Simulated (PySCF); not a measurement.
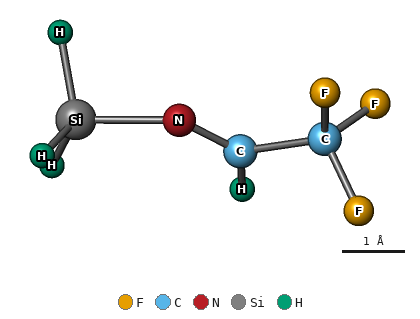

*The input geometry (ball-and-stick view, seen at a tilt).*

Bond lengths as drawn: C–C 1.52 Å, C–F 1.33 to 1.35 Å, C–H 1.10 Å, C–N 1.24 Å, H–Si 1.46 to 1.47 Å and N–Si 1.73 Å.

## Excited-state calculation of C₂H₄F₃NSi

The run: excited-state calculation of C₂H₄F₃NSi. Method and program: TDDFT B3LYP/def2-SVPD, vertical, gas phase, core orbitals frozen in the response (PySCF 2.14.0).

The geometry comes from this level: GFN2-xTB. It belongs to a series of runs on one base structure; here: B3LYP/def2-SVPD; 3 states; conv 1e-07.

Input
```
{"job": {"kind": "uv", "xc": "B3LYP", "basis": "def2-SVPD", "nstates": 3, "ntriplets": 2, "tda": false, "scf": {"conv": 1e-07}}, "charge": 0, "multiplicity": 1}
F     -1.939719     1.438322    -0.607571
C     -1.940514     0.193200    -0.140088
F     -2.604267    -0.566699    -1.029740
F     -2.678488     0.189441     0.984425
C     -0.552724    -0.367527     0.121421
N      0.455876     0.314246    -0.107297
Si     2.161587     0.060777     0.045374
H     -0.588924    -1.390601     0.513450
H      2.550986    -1.252809     0.565997
H      2.607321     0.249573    -1.329406
H      2.534290     1.134748     0.957471
```

The first line tells a small driver script what to run in PySCF; the rest is the geometry in Å.

Launched with:
```bash
OMP_NUM_THREADS=1 python <driver script> task.json out
```

Log
```
final grid: 101640 points
cycle   1  E = -721.8524581956  dE =  9.637e-01  |g| = 9.278e-01  |ddm| = 4.261e+00
cycle   2  E = -721.5198763352  dE =  3.326e-01  |g| = 1.649e+00  |ddm| = 2.375e+00
cycle   3  E = -722.0031758648  dE = -4.833e-01  |g| = 1.803e-01  |ddm| = 1.699e+00
cycle   4  E = -722.0090757929  dE = -5.900e-03  |g| = 8.366e-02  |ddm| = 2.878e-01
cycle   5  E = -722.0104929648  dE = -1.417e-03  |g| = 1.703e-02  |ddm| = 1.071e-01
cycle   6  E = -722.0105548392  dE = -6.187e-05  |g| = 3.419e-03  |ddm| = 2.301e-02
cycle   7  E = -722.0105577298  dE = -2.891e-06  |g| = 5.570e-04  |ddm| = 5.705e-03
cycle   8  E = -722.0105578023  dE = -7.251e-08  |g| = 1.774e-04  |ddm| = 9.376e-04
converged SCF energy = -722.0105578023

Static polarisability (au): isotropic 63.239, principal 51.426 56.749 81.541

Singlet excitations
state   eV       nm        f      main configurations
  1   4.0357    307.2   0.00037   H->L 0.99
  2   6.2618    198.0   0.02291   H->L+1 0.99
  3   7.0888    174.9   0.00218   H-2->L 0.98

Triplet excitations (Tamm-Dancoff, eV): 3.4211 5.0551
```

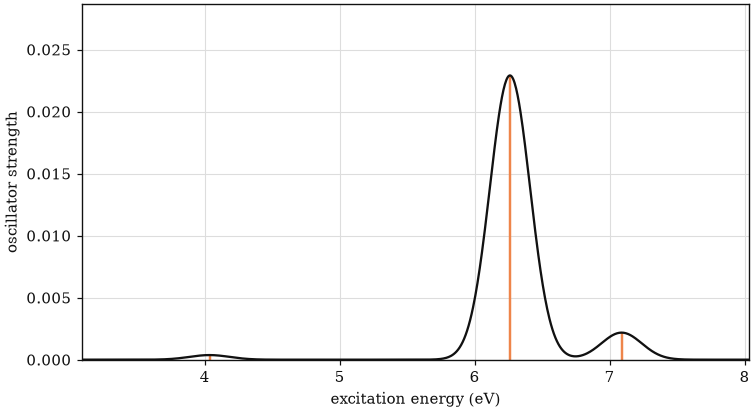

*Computed excitations as sticks (degenerate states added up, dark ones marked on the axis), with a Gaussian envelope of 0.35 eV full width at half maximum, scaled to the tallest.*

Of the 3 states the lowest lies at 4.04 eV (f = 0.000); the strongest line is at 6.26 eV, or 198 nm (f = 0.023).

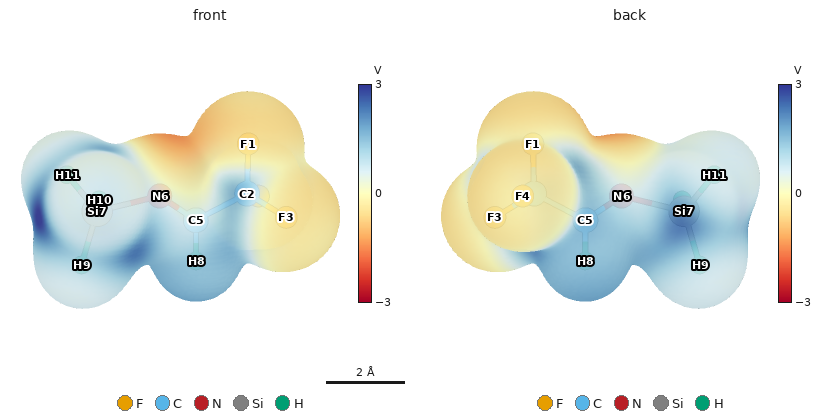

*The electrostatic potential painted on the density surface at 0.004 e/bohr³, seen at a tilt and from behind; red is negative and blue positive.*

Its dipole moment is 2.87 D.

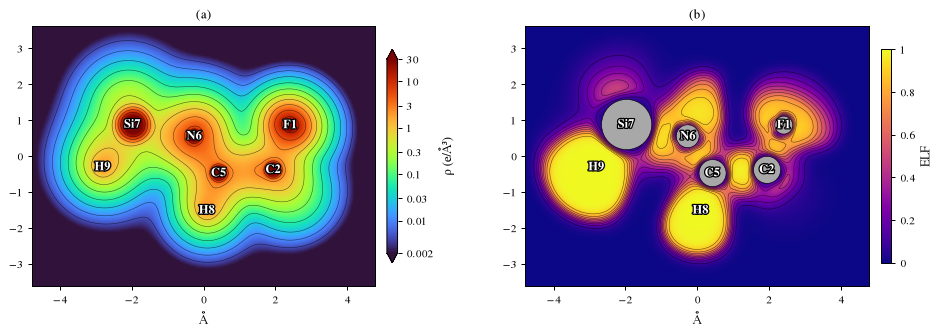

*(a) total electron density; (b) ELF on the plane of atoms F1, C2 and C5. Grey discs, where drawn, cover atomic cores.*

The section cuts through F, C, N, Si and H sites. C–N (1.24 Å): ρ at the midpoint is about 2.9 e/Å³; the ELF peaks at about 0.90 between the atoms; a double or triple bond. C–H (1.10 Å): ρ is about 2 e/Å³ halfway; the ELF climbs to about 1 towards the hydrogen, as it does in any bond to H; a covalent bond by its length.

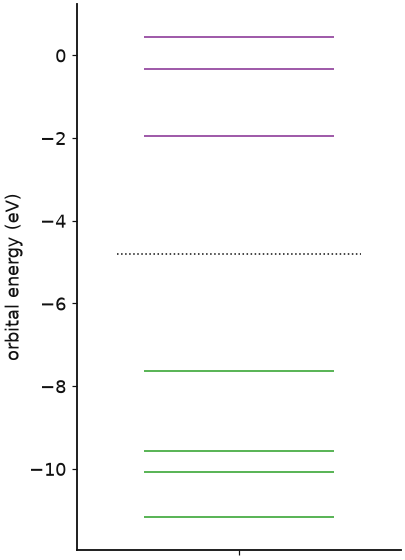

*Orbital energies near the frontier; the dotted line parts filled from empty levels, and levels within 0.02 eV of each other stand side by side.*

Highest filled −7.64 eV, lowest empty −1.95 eV, 5.69 eV apart.

Key numbers

| quantity | value |
| --- | --- |
| outcome | converged |
| total energy | −722.010558 hartree |
| HOMO | −7.64 eV |
| LUMO | −1.95 eV |
| dipole moment | 2.87 D |
| mean polarisability | 63.24 a.u. |
| lowest singlet excitation | 4.04 eV |
| hardware | 1 CPU thread, shared host |
| wall time | 22 s |
| peak memory | 0.77 GiB |

Remarks

Settings chosen away from the usual ones: B3LYP/def2-SVPD; 3 states; conv 1e-07.

Hardware used: one thread of Arm Neoverse V2. The machine was shared with other jobs.
